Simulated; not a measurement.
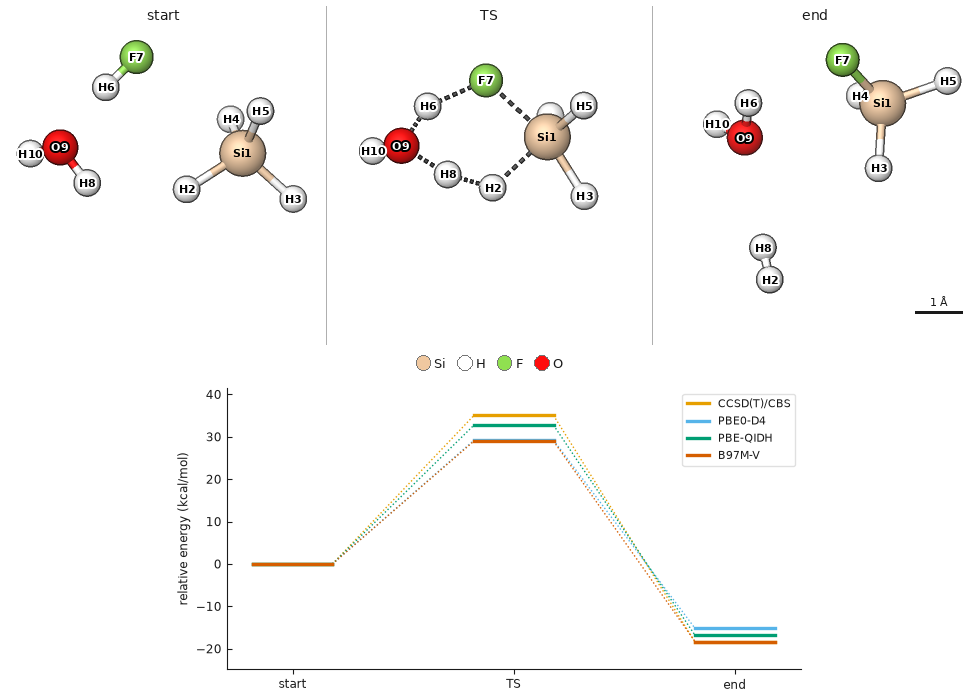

A reaction step of SiH7OF, with its energy diagram. A ball-and-stick model, seen face on. Dashed sticks mark bonds that form or break.

Stationary points at PBE0-D4/def2-TZVP, single-point energies with CCSD(T)/CBS, PBE0-D4, PBE-QIDH, B97M-V (def2-TZVPP where no basis is named). The energies are electronic, without zero-point or thermal terms, and both ends are the minima reached downhill from the saddle, with any fragments still in contact. CCSD(T)/CBS stands for a frozen-core estimate: MP2 correlation extrapolated from def2-TZVPP and def2-QZVPP, CCSD(T) minus MP2 from the smaller set.

Q: Describe the step and its energetics.

A: Counted by bonded pieces, the start holds HF + H₂O + SiH₄ and the end holds H₂ + H₂O + SiH₃F. From the start over the saddle to the end, bonds form: Si1–F7 (3.13 → 1.82 → 1.61 Å), H2–H8 (2.20 → 1.03 → 0.75 Å), H6–O9 (1.64 → 1.04 → 0.96 Å). Bonds break: Si1–H2 (1.49 → 1.65 → 4.67 Å), H6–F7 (0.95 → 1.41 → 2.26 Å), H8–O9 (0.96 → 1.19 → 2.54 Å). The saddle has one imaginary mode, 875i cm⁻¹. With CCSD(T)/CBS the barrier is 35.0 kcal/mol from the start and 53.4 kcal/mol from the end, and the end lies 18.4 kcal/mol below the start.

```tsv
level	barrier from the start (kcal/mol)	barrier from the end (kcal/mol)	the end less the start (kcal/mol)
CCSD(T)/CBS	35.0	53.4	−18.4
PBE0-D4	29.2	44.4	−15.2
PBE-QIDH	32.8	49.6	−16.8
B97M-V	29.0	47.3	−18.3
```

Against CCSD(T)/CBS, PBE-QIDH comes closest on the barrier from the start (−2.3 kcal/mol) and B97M-V misses most (−6.1 kcal/mol).

Cost: 12 of the runs behind this (inputs of 10 atoms) took 1.5 to 60 s of wall time each (median 3.8 s), on 4 threads (processor not recorded). Among them: PBE0-D4/def2-TZVPP (3 runs), 1.5 to 1.8 s each; B97M-V/def2-TZVPP (3 runs), 4.4 to 4.8 s each; PBE0-D4/def2-TZVP vibrational analysis (3 runs), 47 to 60 s each. This isn't a like-for-like benchmark. The program was a development build.
